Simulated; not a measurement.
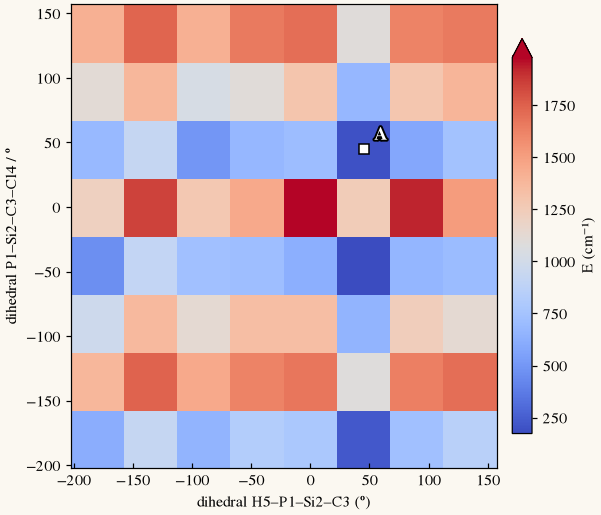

CH6ClPSi, SMILES P[SiH2]CCl. 
- First axis: dihedral H5–P1–Si2–C3. Second axis: dihedral P1–Si2–C3–Cl4.
- Nothing is relaxed (all other coordinates rigid).
- The grid has 8 × 8 points.
- Points are written as (first, second).
- All energies are given in cm⁻¹ relative to the relaxed molecule at the same level.
- Energies and slopes of some neighbouring points disagree (a jump in structure or state, or too coarse a mesh).
- Level of theory: RKS PBE-D4/def2-SVP.

The picture shows one coloured cell a grid point, one colour for all values above the top of the scale, the point A.

> Is A at rest? If not, where is it pushed?

A, at (45°, 45°), is not a stationary point. The computed force is 5.3 cm⁻¹ for each degree towards larger values of dihedral H5–P1–Si2–C3 and 22 cm⁻¹ for each degree towards larger values of dihedral P1–Si2–C3–Cl4.

Run time: the run behind this (10 atoms in its input) took 15 min on one thread of Intel Xeon at 2.5 GHz (Skylake/Cascade Lake). The host was shared, so the time is rough. The program was a development build.
